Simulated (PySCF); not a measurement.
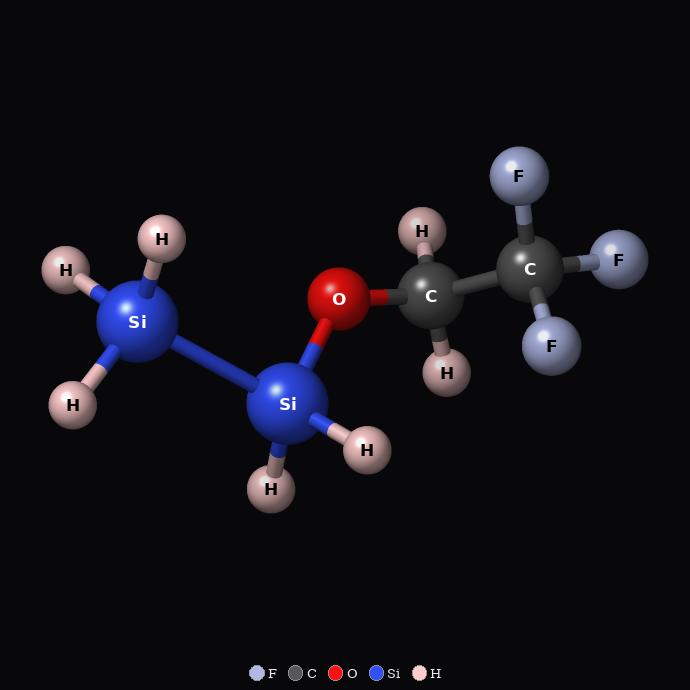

Computed geometry: GFN2-xTB optimisation. No frequency run is at hand to confirm it as a minimum. Properties computed with CAM-B3LYP/def2-SVPD, gas phase (PySCF 2.14.0). Excitations: vertical, linear response.

Question: Estimate the HOMO–LUMO gap.

Answer: 10.37 eV.

Question: What is the HOMO energy (Kohn–Sham orbital)?

Answer: −9.94 eV.

Question: Give the lowest vertical singlet excitation at this level.

Answer: 6.92 eV.

Question: What is the mean static polarisability?

Answer: 86.0 bohr³.

The geometry is semi-empirical. Around Si such bond lengths and angles can be off by a tenth of an ångström or more and by several degrees, and values that hang on the shape move with them.

Cost: the TDDFT CAM-B3LYP/def2-SVPD run behind this (15 atoms in its input) took 2.3 min (wall time) on one thread of Intel Xeon at 2.5 GHz, with a peak memory of 1.1 GiB. The host was shared, so the time is rough.
